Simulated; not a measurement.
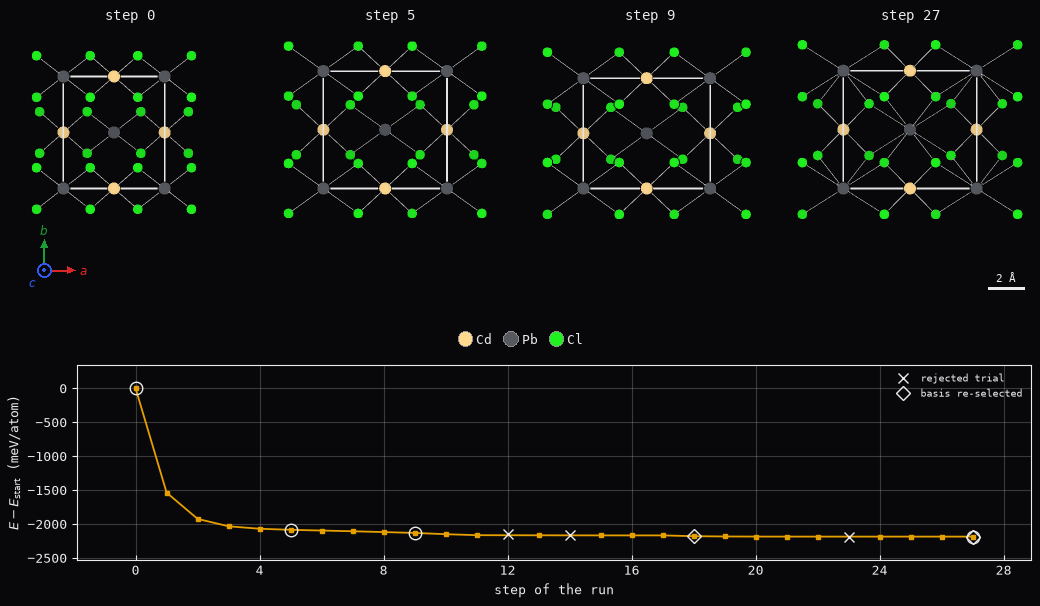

Frames of a relaxation of solid CdPbCl₄ (built on the BPS4-23 type type), marked on the history of the run. A ball-and-stick model of the conventional cell (2 times the calculation's cell), seen along the c axis. Lengths and directions refer to the drawn axes.

All numbers below come from DFT, PBEsol, plane waves, PAW. Set-up: plane-wave cutoff 420 eV; k-point mesh 6 × 6 × 6; occupations fermi dirac; smearing width 0.03 eV; no spin polarisation; cell and atoms relaxed; force threshold 0.01 eV/Å; at most 120 steps.

### Describe the path.

After 22 accepted moves (27 points after the start) the energy has fallen by 2184 meV per atom. Largest force component: 8.9 eV/Å at the start, 0.0016 eV/Å at the end. The pressure goes from 45.24 to −0.01 GPa. The line search rejected the trial steps at points 12, 14, 23 of the run. At 2 points the geometry stayed and the basis and grid were re-selected for the new cell (energy shift of 11.4 meV per atom at most each time). The largest moves relative to the cell, 0.75 Å, are those of Cl atoms. Pb and Cd stay in place. The drawn cell changes as follows: a 5.651 → 7.435 Å (+31.6 %), b 6.250 → 6.571 Å (+5.1 %), c 9.950 → 6.645 Å (−33.2 %); the volume changes by −7.6 %. Near-neighbour distances that change, for instance: Cl–Pb 4.537 → 3.031 Å, Cd–Pb 2.825 → 3.718 Å, Cl–Pb 2.194 → 3.039 Å, Cd–Cl 2.082 → 2.461 Å. Bond angles that change, for instance: Cl–Pb–Cl 93.9° → 82.4°, Cl–Cd–Cl 100.7° → 108.9°, Cl–Pb–Cl 116.2° → 123.2°. The space group stays I222 (No. 23). From step 0 to 5: Cl atoms move most (0.32 Å), volume +29.7 %, energy −2084 meV per atom. From step 5 to 9: Cl atoms move most (0.22 Å), volume −22.3 %, energy −45.9 meV per atom. From step 9 to 27: Cl atoms move most (0.41 Å), volume −8.3 %, energy −54.3 meV per atom.

```json
{"step": "0", "E − E(0), meV/atom": "0.00", "largest force component, eV/Å": "8.8590", "pressure, GPa": "45.24", "volume, Å³/atom": "29.282", "note": ""}
{"step": "1", "E − E(0), meV/atom": "-1535.75", "largest force component, eV/Å": "3.1893", "pressure, GPa": "17.12", "volume, Å³/atom": "31.615", "note": ""}
{"step": "2", "E − E(0), meV/atom": "-1922.83", "largest force component, eV/Å": "1.1644", "pressure, GPa": "6.39", "volume, Å³/atom": "36.126", "note": ""}
{"step": "3", "E − E(0), meV/atom": "-2031.99", "largest force component, eV/Å": "0.3885", "pressure, GPa": "2.44", "volume, Å³/atom": "38.290", "note": ""}
{"step": "4", "E − E(0), meV/atom": "-2068.02", "largest force component, eV/Å": "0.0924", "pressure, GPa": "0.62", "volume, Å³/atom": "39.637", "note": ""}
{"step": "5", "E − E(0), meV/atom": "-2083.86", "largest force component, eV/Å": "0.0987", "pressure, GPa": "0.26", "volume, Å³/atom": "37.978", "note": ""}
{"step": "6", "E − E(0), meV/atom": "-2094.33", "largest force component, eV/Å": "0.0894", "pressure, GPa": "-0.06", "volume, Å³/atom": "35.903", "note": ""}
{"step": "7", "E − E(0), meV/atom": "-2105.19", "largest force component, eV/Å": "0.0962", "pressure, GPa": "-0.09", "volume, Å³/atom": "33.607", "note": ""}
{"step": "8", "E − E(0), meV/atom": "-2116.98", "largest force component, eV/Å": "0.1355", "pressure, GPa": "0.09", "volume, Å³/atom": "31.456", "note": ""}
{"step": "9", "E − E(0), meV/atom": "-2129.80", "largest force component, eV/Å": "0.1813", "pressure, GPa": "0.37", "volume, Å³/atom": "29.504", "note": ""}
{"step": "10", "E − E(0), meV/atom": "-2148.14", "largest force component, eV/Å": "0.1046", "pressure, GPa": "0.03", "volume, Å³/atom": "27.995", "note": ""}
{"step": "11", "E − E(0), meV/atom": "-2162.79", "largest force component, eV/Å": "0.0761", "pressure, GPa": "0.42", "volume, Å³/atom": "26.275", "note": ""}
{"step": "12", "E − E(0), meV/atom": "-2148.33", "largest force component, eV/Å": "0.1347", "pressure, GPa": "2.95", "volume, Å³/atom": "24.285", "note": "rejected"}
{"step": "13", "E − E(0), meV/atom": "-2164.55", "largest force component, eV/Å": "0.0488", "pressure, GPa": "-0.43", "volume, Å³/atom": "26.280", "note": ""}
{"step": "14", "E − E(0), meV/atom": "-2161.95", "largest force component, eV/Å": "0.0273", "pressure, GPa": "-0.62", "volume, Å³/atom": "26.078", "note": "rejected"}
{"step": "15", "E − E(0), meV/atom": "-2165.97", "largest force component, eV/Å": "0.0104", "pressure, GPa": "0.11", "volume, Å³/atom": "25.962", "note": ""}
{"step": "16", "E − E(0), meV/atom": "-2166.16", "largest force component, eV/Å": "0.0055", "pressure, GPa": "0.05", "volume, Å³/atom": "26.121", "note": ""}
{"step": "17", "E − E(0), meV/atom": "-2166.19", "largest force component, eV/Å": "0.0013", "pressure, GPa": "0.00", "volume, Å³/atom": "26.217", "note": ""}
{"step": "18", "E − E(0), meV/atom": "-2177.61", "largest force component, eV/Å": "0.0015", "pressure, GPa": "0.66", "volume, Å³/atom": "26.217", "note": "same geometry, new basis"}
{"step": "19", "E − E(0), meV/atom": "-2181.91", "largest force component, eV/Å": "0.0191", "pressure, GPa": "0.33", "volume, Å³/atom": "26.650", "note": ""}
{"step": "20", "E − E(0), meV/atom": "-2183.53", "largest force component, eV/Å": "0.0217", "pressure, GPa": "-0.05", "volume, Å³/atom": "26.999", "note": ""}
{"step": "21", "E − E(0), meV/atom": "-2183.70", "largest force component, eV/Å": "0.0164", "pressure, GPa": "-0.03", "volume, Å³/atom": "27.049", "note": ""}
{"step": "22", "E − E(0), meV/atom": "-2183.94", "largest force component, eV/Å": "0.0076", "pressure, GPa": "-0.01", "volume, Å³/atom": "26.993", "note": ""}
{"step": "23", "E − E(0), meV/atom": "-2183.85", "largest force component, eV/Å": "0.0082", "pressure, GPa": "0.21", "volume, Å³/atom": "26.848", "note": "rejected"}
{"step": "24", "E − E(0), meV/atom": "-2183.98", "largest force component, eV/Å": "0.0018", "pressure, GPa": "0.00", "volume, Å³/atom": "27.004", "note": ""}
{"step": "25", "E − E(0), meV/atom": "-2184.01", "largest force component, eV/Å": "0.0024", "pressure, GPa": "0.00", "volume, Å³/atom": "27.039", "note": ""}
{"step": "26", "E − E(0), meV/atom": "-2184.02", "largest force component, eV/Å": "0.0016", "pressure, GPa": "-0.01", "volume, Å³/atom": "27.056", "note": ""}
{"step": "27", "E − E(0), meV/atom": "-2184.09", "largest force component, eV/Å": "0.0016", "pressure, GPa": "-0.01", "volume, Å³/atom": "27.056", "note": "same geometry, new basis"}
```

The PBEsol relaxation behind this (6 atoms in its input) took 3.4 min on 2 threads of Intel Xeon Platinum 8488C (Sapphire Rapids), with a peak memory of 0.62 GiB. The command was `dft run input.yaml --threads 2 --pin off --max-ram 2211MiB --backend cpu --events-out ev --progress --plain --runs-dir out`. The host was shared, so the time is rough. The program was a development build.
